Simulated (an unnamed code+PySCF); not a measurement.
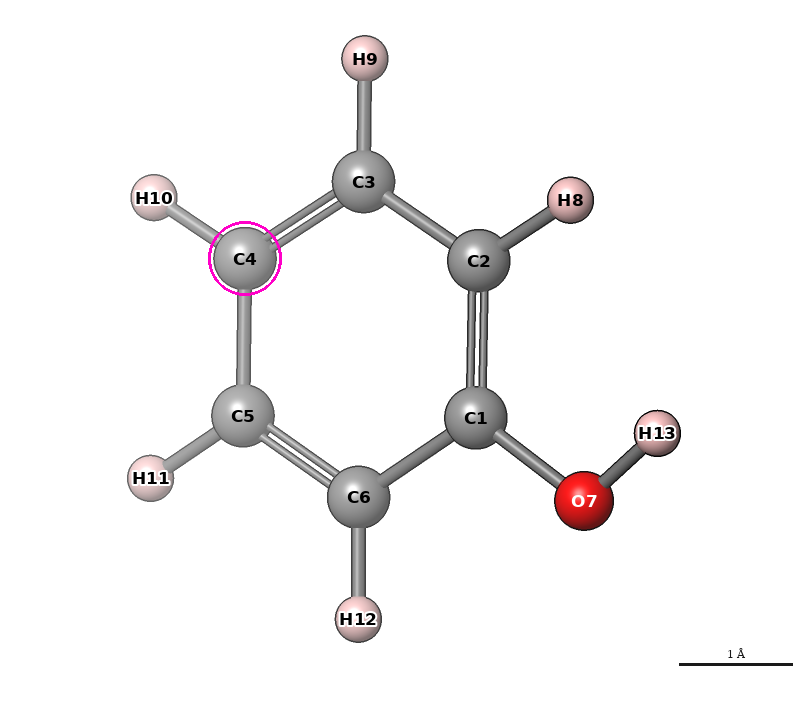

Figure made from data computed with the unnamed code+PySCF.

Orthographic view. Depth is shown by fading: the farther an atom, the more it takes the colour of the background. Geometry: a fixed input geometry, not necessarily a minimum.

Which atoms are bonded to the circled atom?

The circled atom is C4; it is bonded to C3, C5, H10.

Which two atoms are farthest apart in space?

H10 and H13, 5.65 Å.

What is the shortest path along bonds from the circled atom to H12?

C4–C5–C6–H12, 3 bonds; through space the two are 3.42 Å apart.
